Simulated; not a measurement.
## Electronic structure of CH$_{2}$AlClF (charge +1) in real space

```yaml
atoms:
  - { symbol: C, position_ang: [-2.3339, -0.7760, 1.5499] }
  - { symbol: Al, position_ang: [-2.1688, -2.3368, 0.4711] }
  - { symbol: Cl, position_ang: [-1.1996, -2.1429, 2.4699] }
  - { symbol: F, position_ang: [-2.2386, -3.4802, -0.6788] }
  - { symbol: H, position_ang: [-1.6917, 0.1061, 1.4255] }
  - { symbol: H, position_ang: [-3.1869, -0.6005, 2.2190] }
```

Geometry: B3LYP-D3(BJ)/def2-SVP.

All numbers below come from isolated molecule in a Gaussian basis; Kohn-Sham density functional theory, functional PBE0.

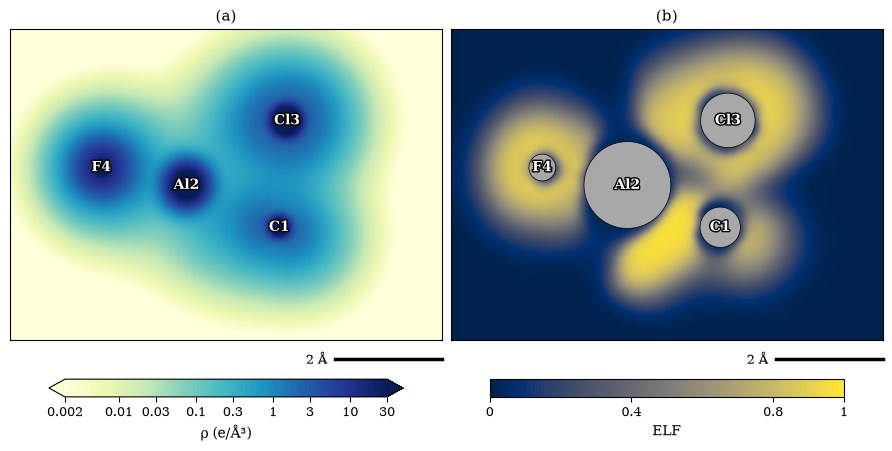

Figure 1. (a) electron density; (b) electron localisation function on the plane of atoms Cl3, Al2 and F4. Grey discs cover the atomic cores in the ELF map.

> Read the bonding off the picture.

The section cuts through C, Al, Cl and F sites.
Al–F (1.62 Å): ρ is about 1 e/Å³ halfway; the ELF peaks at about 0.80 in the valence shell of F, 0.5 Å from its nucleus, and is about 0.30 at the midpoint.
C–Al (1.90 Å): ρ at the midpoint is about 0.76 e/Å³; the ELF peaks at about 0.95 between the atoms, as expected for a polar covalent bond.
C–Cl (2.00 Å): ρ at the midpoint is about 0.85 e/Å³; the ELF peaks at about 0.80 between the atoms, as expected for a covalent bond.
Al–Cl (2.23 Å): the density is about 0.57 e/Å³ at the midpoint; the ELF peaks at about 0.80 in the valence shell of Cl, 0.8 Å from its nucleus, and is about 0.65 at the midpoint.
The ELF also peaks beside F4 and Cl3, away from the bonds: lone-pair regions.

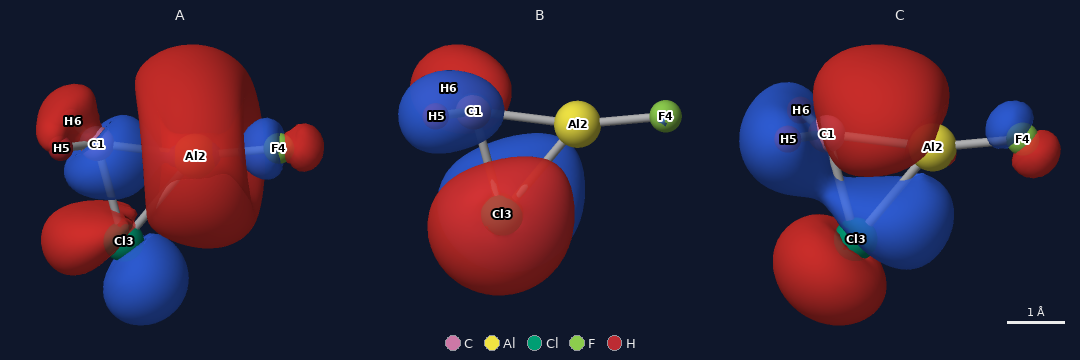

Figure 2. Three frontier orbitals at ±0.08 Å⁻³ᐟ² (red and blue are the two phases), in no order.

> Order the three orbitals by energy and name them.

B is the HOMO−1 (−15.65 eV). It lies mainly on Cl3 (about 80 %) and C1 (about 10 %); largely a lone pair of Cl3. C is the HOMO (−15.08 eV). It lies mainly on C1 (about 40 %), Cl3 (about 35 %) and Al2 (about 20 %). A is the LUMO (−7.90 eV). By Hirshfeld shares it lies mainly on Al2 (about 50 %), Cl3 (about 20 %), C1 (about 20 %) and F4 (about 10 %).

> What is the HOMO–LUMO gap?

7.18 eV between the orbital energies.

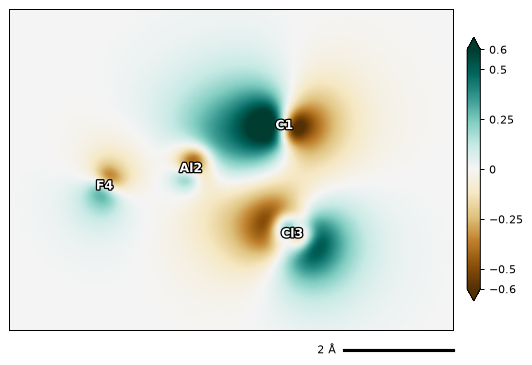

Figure 3. One frontier orbital on the plane of atoms C1, Cl3 and Al2 (values in Å⁻³ᐟ²; the overall sign is arbitrary).

> Which orbital is it: HOMO or LUMO?

The HOMO, at −15.08 eV. Its weight (Hirshfeld) is mainly on C1 (about 40 %), Cl3 (about 35 %) and Al2 (about 20 %).

Time and hardware: the run behind this (6 atoms in its input) took 4.2 s of wall time on one thread of Intel Xeon 6975P-C (Granite Rapids). Launch command: `dft run input.yaml --threads 1 --pin off --max-ram 2610MiB --events-out events.jsonl --progress --plain --runs-dir runs`. The host was shared with other jobs. The program was a development build.
